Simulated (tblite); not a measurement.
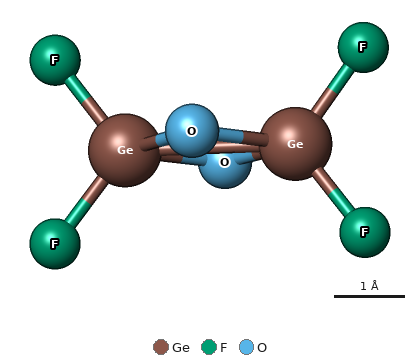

Figure 1. The structure (ball-and-stick view, seen at a tilt). Sticks mark near contacts. Bond lengths as drawn: F–Ge 1.68 to 1.70 Å, Ge–Ge 2.50 Å and Ge–O 1.75 to 1.82 Å.

**Polarizability calculation, with input and output: Ge₂O₂F₄**

Ge₂O₂F₄ (cyclo-(F2GeO)2), computed with IPEA1-xTB, R-SCC, GBSA solvent water (tblite 0.8.0).

The atoms were displaced at random from an optimised geometry.

### Input file (calc.py)
```python
"""IPEA1-xTB finite-field polarizability"""
import json
import numpy as np
from tblite.interface import Calculator
from tblite.library import ffi
from tblite.interface import symbols_to_numbers

symbols = list(map(str, np.loadtxt("start.xyz", skiprows=2, usecols=0, dtype=str, ndmin=1)))
numbers = np.array(symbols_to_numbers(symbols))
positions = np.loadtxt("start.xyz", skiprows=2, usecols=(1, 2, 3), ndmin=2) / 0.5291772

def dipole(field):
    xtb = Calculator("IPEA1-xTB", numbers, positions, charge=0, uhf=0)
    xtb.set("verbosity", 0)
    xtb.set("accuracy", 0.01)
    xtb.add("gbsa-solvation", "water", "reference")
    xtb.add("electric-field", ffi.new("double[3]", list(field)))
    return xtb.singlepoint()

F = 0.002  # field step, atomic units
result = dipole([0.0, 0.0, 0.0])
alpha = np.array([(dipole(F * v).get('dipole') - dipole(-F * v).get('dipole')) / (2 * F) for v in np.eye(3)])
print(f"E = {result.get('energy'):.8f} Eh")
print("polarizability tensor (bohr^3)")
for row in alpha:
    print("".join(f"{v:12.4f}" for v in row))
w = np.linalg.eigvalsh((alpha + alpha.T) / 2)
print("principal values", np.round(w, 3), " isotropic %.3f" % w.mean())
out = {k: np.asarray(result.get(k)).tolist() for k in ("energy", "gradient", "charges", "dipole", "orbital-energies", "orbital-occupations")}
out.update(symbols=symbols, positions=(positions * 0.529177210903).tolist(), alpha=alpha.tolist())
json.dump(out, open("results.json", "w"))
```

### File start.xyz
```
8
start geometry
Ge    -0.209979     1.186649    -0.366236
F     -0.248401     1.803784    -1.934313
F     -0.512372     2.489949     0.678076
O      1.258800     0.241272     0.028507
Ge     0.214330    -1.176317     0.329330
F      0.483804    -2.507676    -0.657232
F      0.288789    -1.777041     1.914130
O     -1.242903    -0.267713    -0.028724
```

Hardware: 1 thread of Arm Neoverse V1, 24 GiB of memory available, shared host.

Run as:
```bash
python calc.py
```

### The program's output
```
E = -35.51675791 Eh
polarizability tensor (bohr^3)
     46.5317     -4.6945      0.2656
     -4.6949     73.7289     -5.1427
      0.2658     -5.1439     58.8833
principal values [45.716 57.385 76.043]  isotropic 59.715
```

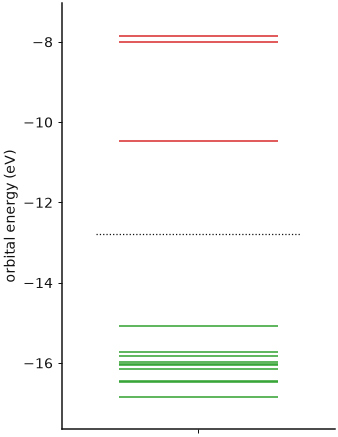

Figure 2. Orbital energies near the frontier; the dotted line parts filled from empty levels, and levels within 0.02 eV of each other stand side by side. Highest filled −15.08 eV, lowest empty −10.48 eV, 4.60 eV apart.

### Key numbers

- outcome: converged
- total energy: −35.516758 hartree
- basis functions: 48
- largest force: 1.320 eV/Å
- HOMO: −15.08 eV
- LUMO: −10.48 eV
- dipole moment: 0.50 D
- peak memory: 0.11 GiB

Cost: the tblite run behind this (8 atoms in its input) needed 0.22 s of wall time on one thread of Arm Neoverse V1. The machine was shared with other jobs, which can slow a run.
